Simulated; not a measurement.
**Fe$_{5}$Co$_{3}$: single-point calculation (part 1 of 2)**

Fe$_{5}$Co$_{3}$ (P1, 16 atoms in the cell), computed with DFT PBE, scalar-relativistic, plane waves, PAW, spin-polarised.

The structure was built on a prototype by a generator; it need not be a known phase. Figures and captions count atoms from 1; the log counts them from 0 in places.

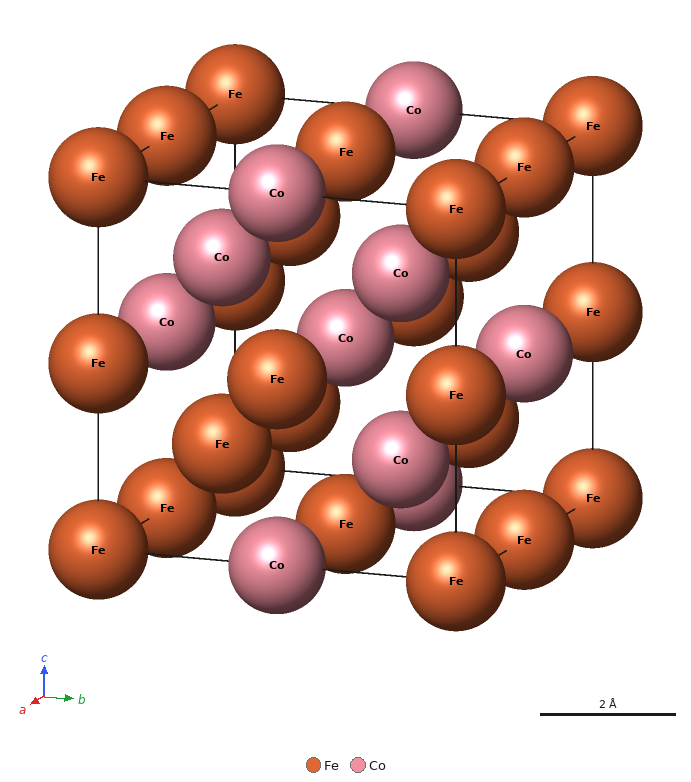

The input geometry (spheres-only view of the cell of the calculation, seen slightly off an axis).

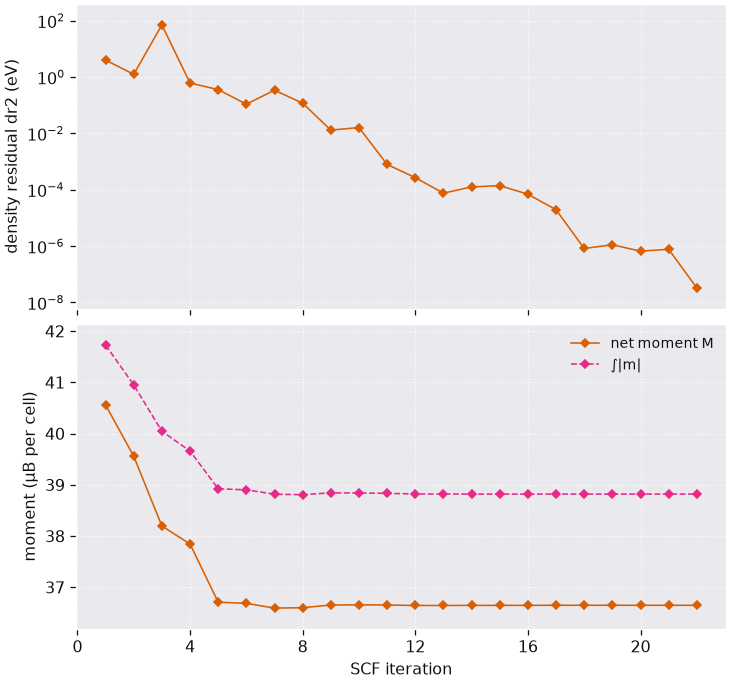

Convergence of the self-consistent field: density residual dr2 and magnetic moment against the SCF iteration. The residual falls unevenly and jumps up by a factor of two or more 2 times on the way down. The net moment goes from 40.6 to 36.6 μB per cell.

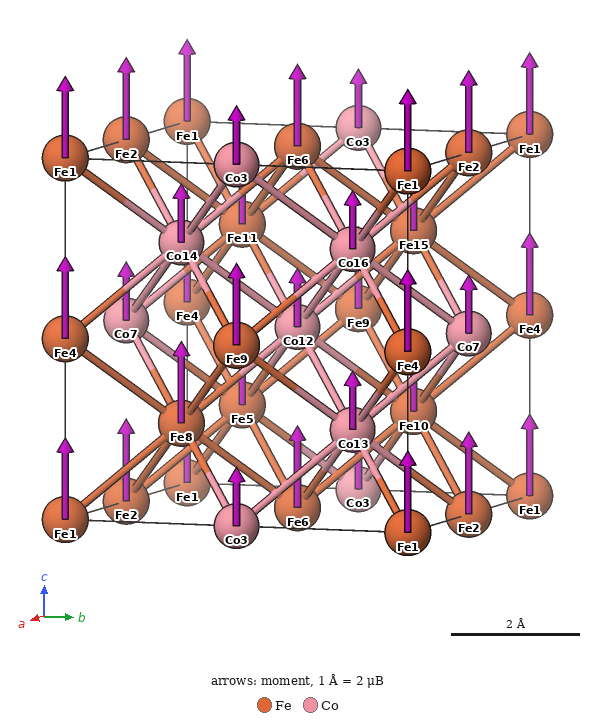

Magnetic moments of the sites as pink arrows (ball-and-stick view of the cell of the calculation, seen slightly off an axis; atoms are numbered from 1 in the order of the input); small moments hardly show. The run is collinear, so the axis drawn is arbitrary. Site moments: Fe2, Fe4, Fe15 (2.63 μB); Fe1, Fe6, Fe8, Fe9 (2.62 μB); Fe5 (2.61 μB); Fe10, Fe11 (2.60 μB); Co3, Co12, Co13, Co14 (1.89 μB); Co7, Co16 (1.88 μB). They are counted near the atoms and needn't add up to the moment of the cell.

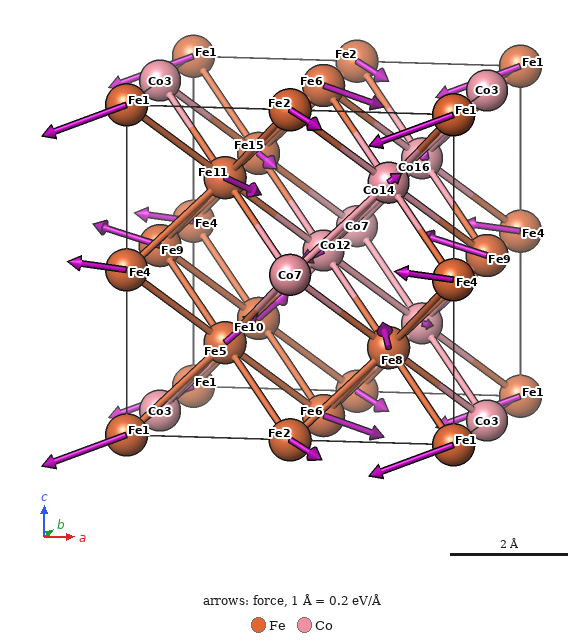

Forces on the atoms as pink arrows (ball-and-stick view of the cell of the calculation, seen slightly off an axis; atoms are numbered from 1 in the order of the input); the smallest are left out. The largest act on Fe1 (0.31 eV/Å); Fe9 (0.27 eV/Å); Fe6 (0.23 eV/Å); Fe4 (0.21 eV/Å), among others. The geometry is not a stationary point of this energy.

These pictures come from the run below.

### Input
```yaml
crystal:
  lattice:
    - [5.70556735, 0.0, 0.0]
    - [0.0, 5.70556735, 0.0]
    - [0.0, 0.0, 5.70556735]
  atoms:
    - { symbol: Fe, position: [0.0, 0.0, 0.0], spin: 4.0 }
    - { symbol: Fe, position: [0.5, 0.0, 0.0], spin: 4.0 }
    - { symbol: Co, position: [0.0, 0.5, 0.0], spin: 3.0 }
    - { symbol: Fe, position: [0.0, 0.0, 0.5], spin: 4.0 }
    - { symbol: Fe, position: [0.25, 0.25, 0.25], spin: 4.0 }
    - { symbol: Fe, position: [0.5, 0.5, 0.0], spin: 4.0 }
    - { symbol: Co, position: [0.5, 0.0, 0.5], spin: 3.0 }
    - { symbol: Fe, position: [0.75, 0.25, 0.25], spin: 4.0 }
    - { symbol: Fe, position: [0.0, 0.5, 0.5], spin: 4.0 }
    - { symbol: Fe, position: [0.25, 0.75, 0.25], spin: 4.0 }
    - { symbol: Fe, position: [0.25, 0.25, 0.75], spin: 4.0 }
    - { symbol: Co, position: [0.5, 0.5, 0.5], spin: 3.0 }
    - { symbol: Co, position: [0.75, 0.75, 0.25], spin: 3.0 }
    - { symbol: Co, position: [0.75, 0.25, 0.75], spin: 3.0 }
    - { symbol: Fe, position: [0.25, 0.75, 0.75], spin: 4.0 }
    - { symbol: Co, position: [0.75, 0.75, 0.75], spin: 3.0 }
basis:
  ecutwfc: 420
kpoints:
  mp_grid: { grid: [4, 4, 4] }
hamiltonian:
  xc: pbe
scf:
  occupations: { method: gaussian, width: 0.1 }
  lower_state_search: "off"
output:
  forces: true
  stress: true
  eigenvalues: true
  populations: true
magnetization:
  spin_polarized: true
```

Command:
```bash
dft run input.yaml --threads 8 --pin off --max-ram 22528MiB --backend cpu --events-out ev --progress --plain --runs-dir out
```

### Output
```
Engine: dft, x86_64-unknown-linux-gnu
Pseudopotentials: kind: paw
Pseudopotential: Fe, paw, valence charge 16, recommended cutoff 420 eV (normal), Fe.paw
Pseudopotential: Co, paw, valence charge 17, recommended cutoff 420 eV (normal), Co.paw
Functional definition: PBE
  parameter kappa = 0.804
  parameter beta = 0.06672455060314922
  exchange = pbe_x(kappa = kappa, mu = beta*pi^2/3)
  correlation = pbe_c(beta = beta)
Crystal: 16 atoms, lattice volume = 185.736 Å³
Basis set: ecut = 420 eV, 3695 PW (Γ), exchange–correlation on 80×80×80 points (8 copies of the dense FFT grid, shifted against one another)
Bands: 192, of which v1, the nominal top of the filled ones, is band 131 counted from 1 (130 counted from 0)
Symmetry: 1 space group operations
Space group: P1 (ITA 1), of the structure as read, at distance tolerance 5.7e-5 Å
Magnetic group: BNS 1.1 (UNI 1), of the structure as read, at distance tolerance 5.7e-5 Å
k-points: 36 of 64 (time reversal used)
Non-local potential: Fe, projectors of the file, l = 0: 3, l = 1: 2, l = 2: 3, l = 3: 1
Non-local potential: Co, projectors of the file, l = 0: 3, l = 1: 2, l = 2: 3, l = 3: 1
PAW form: soft (Blöchl's): semilocal exchange-correlation on the pseudo side does not see the compensation charge
PAW one-centre angular grid: Fe, 590 points (default); XC on 64 Gauss nodes
PAW one-centre angular grid: Co, 590 points (default); XC on 64 Gauss nodes
Initial density: superposition of atomic densities (chi_scale 0.1, normalization cell)
Starting moments: Σ|m| = 58 μB on 16 of 16 sites
Initial wavefunctions: pseudopotential atomic-orbital guess
Functional: x = pbe(κ = 0.804, μ = 0.2195149727645171), c = pbe(β = 0.06672455060314922)
iter 1 solved again at ethr=1.51e-3 eV; its pass at ethr=3.10e-3 eV (dr2=3.95e0 eV) is discarded
SCF iter   1: F=—  HF=-75558.504740 eV  |F-HF|=—  |Δ(HF+E_count)|=         —  Δρ=1.09e-1 (↑1.09e-1 ↓6.75e-2)  dr2=3.97e0  dr2_m=1.24e1  M=40.562 μB ∫|m|=41.730 μB  β_m=0.30  ethr=1.51e-3  ⟨swp⟩=2.1  Hψ=61114  notcnv=0
Mixer restart at iter 1: flushing history
preconditioner: auto → Kerker (q_TF=auto, 2.889 Å⁻¹)  [metal: Δε(μ)=0.012 eV  Ē_g=10.213 eV  σ=0.100 eV  W_gap=0.07  n_scr=80 (ndim 8)  ℏωp=31.5 eV  f_vac=0.000  D(μ)=5.46/eV (n_scr^D=32)]
spin=Collinear: Kerker preconditioning applied to the charge; magnetization (m = ρ↑ − ρ↓) channel mixes plain (no charge-response kernel on spin).
spin-set hold released at iteration 1 (the charge has settled, or the pull on large starting moments outlasts its swing): the magnetisation degrees of freedom join the quasi-Newton model from the next iteration; the mixer history was flushed
SCF iter   2: F=—  HF=-75559.894650 eV  |F-HF|=—  |Δ(HF+E_count)|=    1.39e0  Δρ=7.46e-2 (↑7.46e-2 ↓6.17e-2)  dr2=1.24e0  dr2_m=7.53e0  M=39.560 μB ∫|m|=40.952 μB  β_m=0.65  ethr=1.51e-3  ⟨swp⟩=2.2  Hψ=18174  notcnv=0  defer=30
SCF iter   3: F=—  HF=-75565.732573 eV  |F-HF|=—  |Δ(HF+E_count)|=    5.84e0  Δρ=1.45e-1 (↑5.98e-2 ↓1.45e-1)  dr2=7.01e1  dr2_m=3.86e0  M=38.198 μB ∫|m|=40.048 μB  β_m=0.36  ethr=4.74e-4  ⟨swp⟩=3.0  Hψ=29452  notcnv=0  defer=2207  recentre
SCF iter   4: F=—  HF=-75561.917334 eV  |F-HF|=—  |Δ(HF+E_count)|=    3.82e0  Δρ=2.11e-2 (↑2.08e-2 ↓2.11e-2)  dr2=6.07e-1  dr2_m=5.75e-1  M=37.846 μB ∫|m|=39.661 μB  β_m=0.41  ethr=4.74e-4  ⟨swp⟩=3.0  Hψ=25587  notcnv=0  defer=2204
SCF iter   5: F=—  HF=-75562.091270 eV  |F-HF|=—  |Δ(HF+E_count)|=   1.74e-1  Δρ=1.24e-2 (↑4.47e-3 ↓1.24e-2)  dr2=3.56e-1  dr2_m=4.22e-2  M=36.710 μB ∫|m|=38.925 μB  β_m=0.41  ethr=2.32e-4  ⟨swp⟩=2.0  Hψ=17926  notcnv=0  defer=2204
SCF iter   6: F=—  HF=-75562.085276 eV  |F-HF|=—  |Δ(HF+E_count)|=   5.99e-3  Δρ=7.35e-3 (↑2.52e-3 ↓7.35e-3)  dr2=1.08e-1  dr2_m=1.83e-2  M=36.688 μB ∫|m|=38.904 μB  β_m=0.57  ethr=1.36e-4  ⟨swp⟩=2.0  Hψ=13467  notcnv=0  defer=2204
SCF iter   7: F=—  HF=-75562.095314 eV  |F-HF|=—  |Δ(HF+E_count)|=   1.00e-2  Δρ=1.03e-2 (↑3.79e-3 ↓1.03e-2)  dr2=3.39e-1  dr2_m=2.59e-2  M=36.595 μB ∫|m|=38.818 μB  β_m=0.46  ethr=4.11e-5  ⟨swp⟩=2.0  Hψ=20507  notcnv=0  defer=2204  recentre
SCF iter   8: F=—  HF=-75562.082425 eV  |F-HF|=—  |Δ(HF+E_count)|=   1.29e-2  Δρ=7.15e-3 (↑2.06e-3 ↓7.15e-3)  dr2=1.17e-1  dr2_m=1.51e-2  M=36.603 μB ∫|m|=38.809 μB  β_m=0.43  ethr=4.11e-5  ⟨swp⟩=2.0  Hψ=16224  notcnv=0  defer=2204
SCF iter   9: F=—  HF=-75562.081755 eV  |F-HF|=—  |Δ(HF+E_count)|=   6.70e-4  Δρ=2.22e-3 (↑5.18e-4 ↓2.22e-3)  dr2=1.30e-2  dr2_m=1.58e-3  M=36.655 μB ∫|m|=38.845 μB  β_m=0.50  ethr=4.11e-5  ⟨swp⟩=1.5  Hψ=12279  notcnv=0  defer=2204
SCF iter  10: F=—  HF=-75562.082289 eV  |F-HF|=—  |Δ(HF+E_count)|=   5.34e-4  Δρ=2.22e-3 (↑7.03e-4 ↓2.22e-3)  dr2=1.60e-2  dr2_m=1.19e-3  M=36.659 μB ∫|m|=38.842 μB  β_m=0.38  ethr=4.97e-6  ⟨swp⟩=1.0  Hψ=11620  notcnv=0  defer=2204
SCF iter  11: F=—  HF=-75562.081799 eV  |F-HF|=—  |Δ(HF+E_count)|=   4.90e-4  Δρ=4.04e-4 (↑2.09e-4 ↓4.04e-4)  dr2=7.87e-4  dr2_m=9.27e-5  M=36.656 μB ∫|m|=38.836 μB  β_m=0.44  ethr=4.97e-6  ⟨swp⟩=1.0  Hψ=11620  notcnv=0  defer=2204
SCF iter  12: F=—  HF=-75562.081782 eV  |F-HF|=—  |Δ(HF+E_count)|=   1.67e-5  Δρ=2.66e-4 (↑1.26e-4 ↓2.66e-4)  dr2=2.67e-4  dr2_m=1.81e-5  M=36.646 μB ∫|m|=38.823 μB  β_m=0.42  ethr=3.00e-7  ⟨swp⟩=1.0  Hψ=11679  notcnv=0  defer=2204
SCF iter  13: F=—  HF=-75562.081791 eV  |F-HF|=—  |Δ(HF+E_count)|=   8.75e-6  Δρ=1.75e-4 (↑8.38e-5 ↓1.75e-4)  dr2=7.55e-5  dr2_m=1.09e-5  M=36.646 μB ∫|m|=38.822 μB  β_m=0.55  ethr=1.02e-7  ⟨swp⟩=1.1  Hψ=11689  notcnv=0  defer=2204
SCF iter  14: F=—  HF=-75562.081749 eV  |F-HF|=—  |Δ(HF+E_count)|=   4.14e-5  Δρ=2.12e-4 (↑7.90e-5 ↓2.12e-4)  dr2=1.25e-4  dr2_m=1.08e-5  M=36.648 μB ∫|m|=38.821 μB  β_m=0.55  ethr=2.88e-8  ⟨swp⟩=2.0  Hψ=16007  notcnv=0  defer=2204
SCF iter  15: F=—  HF=-75562.081750 eV  |F-HF|=—  |Δ(HF+E_count)|=   3.83e-7  Δρ=2.23e-4 (↑7.17e-5 ↓2.23e-4)  dr2=1.39e-4  dr2_m=1.16e-5  M=36.648 μB ∫|m|=38.820 μB  β_m=0.40  ethr=2.88e-8  ⟨swp⟩=2.0  Hψ=15595  notcnv=0  defer=2204
SCF iter  16: F=—  HF=-75562.081746 eV  |F-HF|=—  |Δ(HF+E_count)|=   3.68e-6  Δρ=1.57e-4 (↑4.95e-5 ↓1.57e-4)  dr2=6.92e-5  dr2_m=6.11e-6  M=36.649 μB ∫|m|=38.821 μB  β_m=0.29  ethr=2.88e-8  ⟨swp⟩=1.0  Hψ=11620  notcnv=0  defer=2204
SCF iter  17: F=—  HF=-75562.081744 eV  |F-HF|=—  |Δ(HF+E_count)|=   2.31e-6  Δρ=6.62e-5 (↑3.51e-5 ↓6.62e-5)  dr2=1.94e-5  dr2_m=6.40e-7  M=36.650 μB ∫|m|=38.821 μB  β_m=0.22  ethr=2.64e-8  ⟨swp⟩=1.0  Hψ=11620  notcnv=0  defer=2204
SCF iter  18: F=—  HF=-75562.081743 eV  |F-HF|=—  |Δ(HF+E_count)|=   8.50e-7  Δρ=1.65e-5 (↑1.65e-5 ↓1.26e-5)  dr2=8.20e-7  dr2_m=1.84e-7  M=36.650 μB ∫|m|=38.821 μB  β_m=0.32  ethr=7.41e-9  ⟨swp⟩=1.0  Hψ=11620  notcnv=0  defer=2204
SCF iter  19: F=—  HF=-75562.081743 eV  |F-HF|=—  |Δ(HF+E_count)|=   1.24e-7  Δρ=1.94e-5 (↑1.10e-5 ↓1.94e-5)  dr2=1.11e-6  dr2_m=1.36e-7  M=36.650 μB ∫|m|=38.821 μB  β_m=0.32  ethr=3.13e-10  ⟨swp⟩=1.8  Hψ=14156  notcnv=0  defer=2204
SCF iter  20: F=—  HF=-75562.081743 eV  |F-HF|=—  |Δ(HF+E_count)|=   1.67e-8  Δρ=1.58e-5 (↑9.23e-6 ↓1.58e-5)  dr2=6.59e-7  dr2_m=9.06e-8  M=36.650 μB ∫|m|=38.821 μB  β_m=0.30  ethr=3.13e-10  ⟨swp⟩=2.0  Hψ=14971  notcnv=0  defer=2204
SCF iter  21: F=—  HF=-75562.081743 eV  |F-HF|=—  |Δ(HF+E_count)|=   4.36e-8  Δρ=1.65e-5 (↑6.13e-6 ↓1.65e-5)  dr2=7.66e-7  dr2_m=7.74e-8  M=36.650 μB ∫|m|=38.821 μB  β_m=0.22  ethr=2.52e-10  ⟨swp⟩=2.0  Hψ=15298  notcnv=0  defer=2204
SCF iter  22: F=-75562.081743 eV  HF=-75562.081743 eV  |F-HF|=2.52e-8  |Δ(HF+E_count)|=   4.10e-8  Δρ=4.21e-6 (↑1.83e-6 ↓4.21e-6)  dr2=3.26e-8  dr2_m=7.11e-9  M=36.650 μB ∫|m|=38.821 μB  ethr=3.82e-11  ⟨swp⟩=8.3  Hψ=63294  notcnv=0
SCF 1 converged in 22 iterations: F = -75562.081743 eV  dr2 = 3.26e-8
  greatest PAW one-centre occupation: 1.002 electrons in one spin orbital (limit 2), on the Fe atom at site 7 (counted from 0), in its partial waves of l = 1
SCF converged after 22 iterations
Magnetization: 36.6504 μB (149.3252 up, 112.6748 down)
Absolute magnetization: 38.8245 μB (∫|ρ↑−ρ↓|, with the PAW one-centre terms)
Spin contamination: 0.6952 ħ² per cell (⟨S²⟩ above its minimum at these occupations)
Per-site moments (μB) at R_I (Å): [(2.616167058396969, 1.019115542796256), (2.629717690443906, 1.019115542796256), (1.8931254776593966, 1.019115542796256), (2.6338491615444624, 1.019115542796256), (2.6118829625272793, 1.019115542796256), (2.6195217321671365, 1.019115542796256), (1.8807694954019296, 1.019115542796256), (2.6210222704036568, 1.019115542796256), (2.624453045797506, 1.019115542796256), (2.600281533141649, 1.019115542796256), (2.6013424372654073, 1.019115542796256), (1.8882717273991572, 1.019115542796256), (1.8870167322288063, 1.019115542796256), (1.8864781758658027, 1.019115542796256), (2.631327833095858, 1.019115542796256), (1.8786636831061427, 1.019115542796256)]
Free energy (F): -75562.081743 eV
Harris-Foulkes:  -75562.081743 eV  (|F-HF|=2.52e-8)
Internal energy: -75562.013904 eV  (E = F + TS)
E sigma→0 (E₀):  -75562.047824 eV
Entropy (-TS):   -0.067839 eV (-4.240 meV/atom)
Fermi energy:    18.047401 eV
--- Per-component energies (eV) ---
  E_band       = -3787.651935
  E_kinetic    = 6203.530202
  E_local      = -38526.101640  (includes V_loc(G=0)·N_el)
  E_nonlocal   = 4923.713765
  E_hartree    = 16138.768660
  E_xc         = -2126.104322
  E_vxc        = -2739.822400  (∫ρ·V_xc dr)
  E_paw        = -22760.297975  (= ΣΔE_a)
  E_vpaw       = -5926.523638  (= ΣTr[D̂ρ^β])
  E_aug_tail   = 0.007506  (compensation charges beyond the density's cutoff)
  E_ewald      = -39415.530101
  E_smearing   = -0.067839  (= −TS)
  E_closure    = 0.000000  (closes the sum)
  Σ components = -75562.081743   (vs F -75562.081743, Δ=0.00e0)
```

The PBE single point behind this (16 atoms in its input) took 42 s (wall time) on 8 threads of Intel Xeon 6975P-C (Granite Rapids), with a peak memory of 2.8 GiB. The host was shared, and the program was a development build.
